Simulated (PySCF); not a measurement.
**triplet MgO: levels of theory compared**

We compute a comparison of 6 runs (U-revPBE/aug-cc-pVTZ, UM06-L/aug-cc-pVTZ, UPBE/aug-cc-pVTZ, UPBE0/aug-cc-pVTZ, USVWN5/aug-cc-pVTZ, UTPSS/aug-cc-pVTZ) of triplet MgO. Input form: a Python script.

Program for the calculation: PySCF 2.14.0.

2 further runs of the same task are left out: 1 that didn't finish, 1 set aside as unsound or not needed.

### Step 1. Starting point

The species is MgO (2 atoms), meant as a triplet with charge 0. As SMILES of the parent species, `[O]=[Mg]`. Geometry: relaxed at PBE0-D4/def2-TZVP. That shape belongs to the parent species and isn't relaxed for this state.

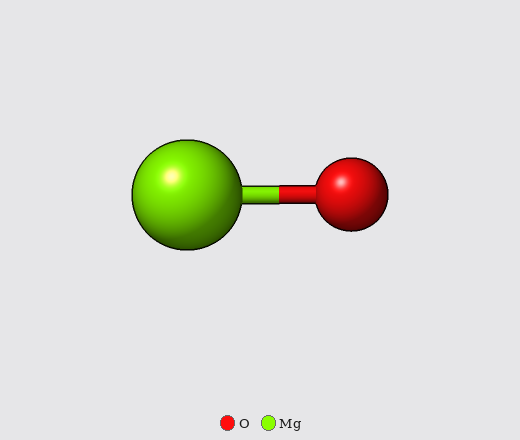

Viewed from a chosen angle; oxygen red, magnesium green.

### Step 2. The energy at U-revPBE/aug-cc-pVTZ (run 1)

Input file job.py:

```python
from pyscf import gto, dft

mol = gto.Mole()
mol.atom = '''
O      0.000000     0.000000    -0.085642
Mg     0.000000     0.000000     3.188516
'''
mol.verbose = 3
mol.max_memory = 1860
mol.basis = 'aug-cc-pvtz'
mol.unit = 'bohr'
mol.spin = 2
mol.build()

mf = dft.UKS(mol, xc='revpbe')
mf.conv_tol = 1e-10
mf.grids.level = 5
mf.kernel()
if not mf.converged:
    mf = mf.newton().run(mf.mo_coeff, mf.mo_occ)

e_tot = mf.e_tot
print('E(%s) = %.9f' % ('REVPBE', e_tot))
```

Launch:

```
OMP_NUM_THREADS=1 python job.py
```

Standard output:

```text
WARN: HOMO -0.140792363239864 >= LUMO -0.389156104203795

WARN: HOMO -0.166070720557453 >= LUMO -0.225563773478367

WARN: HOMO -0.172467452333567 >= LUMO -0.187408804334931

WARN: HOMO -0.169713354452178 >= LUMO -0.195391504814769

WARN: HOMO -0.169727353696947 >= LUMO -0.19646750610991

WARN: HOMO -0.169662087898974 >= LUMO -0.196161244765824

WARN: HOMO -0.169659260351917 >= LUMO -0.19613037831378

WARN: HOMO -0.169657696627832 >= LUMO -0.196125820259445

WARN: HOMO -0.169659700821365 >= LUMO -0.196129324481699

WARN: HOMO -0.169659104216242 >= LUMO -0.19612931621938

WARN: HOMO -0.169659148481189 >= LUMO -0.196129329666077

WARN: HOMO -0.16965914715642 >= LUMO -0.196129323076233

WARN: HOMO -0.169659146555775 >= LUMO -0.196129321999187

converged SCF energy = -275.1794579749  <S^2> = 2.0029143  2S+1 = 3.0019422
E(REVPBE) = -275.179457975
```

It took 13 s on 1 thread of Intel Xeon Platinum 8259CL at 2.50GHz (Skylake/Cascade Lake), shared host; peak memory 0.46 GiB.

### Step 3. The energy at UM06-L/aug-cc-pVTZ (run 2)

Input file run.py:

```python
from pyscf import gto, dft

mol = gto.M(
    atom='''
O        0.000000       0.000000      -0.045320
Mg       0.000000       0.000000       1.687290
''',
    max_memory=1860,
    charge=0,
    verbose=3,
    spin=2,
    basis='aug-cc-pvtz',
)

calc0 = dft.UKS(mol)
calc0.xc = 'm06-l'
calc0.grids.level = 5
calc0.conv_tol = 1e-10
calc0.kernel()
if not calc0.converged:
    calc0 = calc0.newton().run(calc0.mo_coeff, calc0.mo_occ)

e_tot = calc0.e_tot
print('E(%s) = %.9f' % ('M06-L', e_tot))
```

Launch:

```
OMP_NUM_THREADS=1 python run.py
```

Standard output:

```text
WARN: HOMO -0.144165295206973 >= LUMO -0.403437319628663

WARN: HOMO -0.168019961854355 >= LUMO -0.186857820919244

WARN: HOMO -0.169525837055673 >= LUMO -0.238471654629464

WARN: HOMO -0.169468420964416 >= LUMO -0.238476552446803

WARN: HOMO -0.169613528191679 >= LUMO -0.237747974486188

WARN: HOMO -0.169534973287069 >= LUMO -0.237910314502406

WARN: HOMO -0.169531180062664 >= LUMO -0.23713097033718

WARN: HOMO -0.169365820713034 >= LUMO -0.238053828896067

WARN: HOMO -0.16929752279424 >= LUMO -0.229357517531856

WARN: HOMO -0.169725906757982 >= LUMO -0.169059203969365

converged SCF energy = -275.221144763952  <S^2> = 2.0082761  2S+1 = 3.0055123
E(M06-L) = -275.221144764
```

It took 79 s on 1 thread of Intel Xeon Platinum 8259CL at 2.50GHz (Skylake/Cascade Lake), shared host; peak memory 0.51 GiB.

Runs 3 to 5 aren't shown in full; the table further down has their settings and results.

### Step 4. The energy at UTPSS/aug-cc-pVTZ (run 6)

Input file mol.xyz:

```xyz
2
MgO
O      0.000000     0.000000    -0.045320
Mg     0.000000     0.000000     1.687290
```

Input file run.py:

```python
from pyscf import gto, dft

mol = gto.M(
    atom='mol.xyz',
    spin=2,
    basis='aug-cc-pvtz',
    charge=0,
    max_memory=1860,
    verbose=4,
)

calc0 = dft.UKS(mol, xc='tpss')
calc0.conv_tol = 1e-10
calc0.grids.level = 5
calc0.kernel()
if not calc0.converged:
    calc0 = calc0.newton().run(calc0.mo_coeff, calc0.mo_occ)

e_tot = calc0.e_tot
print('E(%s) = %.9f' % ('TPSS', e_tot))
```

Launch:

```
OMP_NUM_THREADS=1 python run.py
```

Standard output:

```text
PySCF version 2.14.0

[INPUT] num. atoms = 2
[INPUT] num. electrons = 20
[INPUT] charge = 0
[INPUT] spin (= nelec alpha-beta = 2S) = 2
[INPUT] symmetry False subgroup None
[INPUT] Mole.unit = angstrom
[INPUT] Symbol           X                Y                Z      unit          X                Y                Z       unit  Magmom
[INPUT]  1 O      0.000000000000   0.000000000000  -0.045320000000 AA    0.000000000000   0.000000000000  -0.085642387965 Bohr   0.0
[INPUT]  2 Mg     0.000000000000   0.000000000000   1.687290000000 AA    0.000000000000   0.000000000000   3.188515992717 Bohr   0.0

nuclear repulsion = 29.3205119722961
number of shells = 26
number of NR pGTOs = 136
number of NR cGTOs = 96
basis = aug-cc-pvtz
ecp = {}

[... 36 lines left out ...]
[... the frontier-level lines of each cycle are left out ...]
[... 15 lines left out ...]
[... 11 lines left out ...]
[... 11 lines left out ...]
[... 1 line left out ...]
cycle= 8 E= -275.273883166393  delta_E= -3.33e-08  |g|= 3.27e-05  |ddm|= 0.000464


cycle= 9 E= -275.273883167634  delta_E= -1.24e-09  |g|= 8.76e-06  |ddm|= 0.000105


cycle= 10 E= -275.273883167701  delta_E= -6.72e-11  |g|= 3.42e-06  |ddm|= 2.33e-05


Extra cycle  E= -275.273883167703  delta_E= -1.76e-12  |g|= 6.92e-06  |ddm|= 1.21e-05
converged SCF energy = -275.273883167703  <S^2> = 2.0027886  2S+1 = 3.0018585
E(TPSS) = -275.273883168
```

It took 19 s on 1 thread of Intel Xeon Platinum 8259CL at 2.50GHz (Skylake/Cascade Lake), shared host; peak memory 0.51 GiB.

### Step 5. All runs side by side

| run | level | energy (Eh) | dipole moment (D) | HOMO energy (eV) | ⟨S²⟩ | wall time |
| --- | --- | --- | --- | --- | --- | --- |
| 1 | U-revPBE/aug-cc-pVTZ | -275.179458 | 2.42 | -4.62 | 2.003 | 13 s |
| 2 | UM06-L/aug-cc-pVTZ | -275.221145 | 2.37 | -4.62 | 2.008 | 79 s |
| 3 | UPBE/aug-cc-pVTZ | -275.043688 | 2.48 | -4.64 | 2.003 | 11 s |
| 4 | UPBE0/aug-cc-pVTZ | -275.063763 | 2.63 | -5.49 | 2.004 | 11 s |
| 5 | USVWN5/aug-cc-pVTZ | -273.758633 | 2.61 | -4.69 | 2.003 | 7.2 s |
| 6 | UTPSS/aug-cc-pVTZ | -275.273883 | 2.34 | -4.68 | 2.003 | 19 s |

### Step 6. Outcome

```
                                 quantity          value
                      run 6: total energy  -275.27388 Eh
                     run 6: dipole moment         2.34 D
run 6: HOMO energy (highest over α and β)       -4.68 eV
                              run 6: ⟨S²⟩          2.003
```

**Reading.** The dipole moment (its size) runs from 2.34 D (UTPSS/aug-cc-pVTZ) to 2.63 D (UPBE0/aug-cc-pVTZ). Totals of different functionals can't be ranked against each other. All runs together took 2.3 min, the longest 79 s.
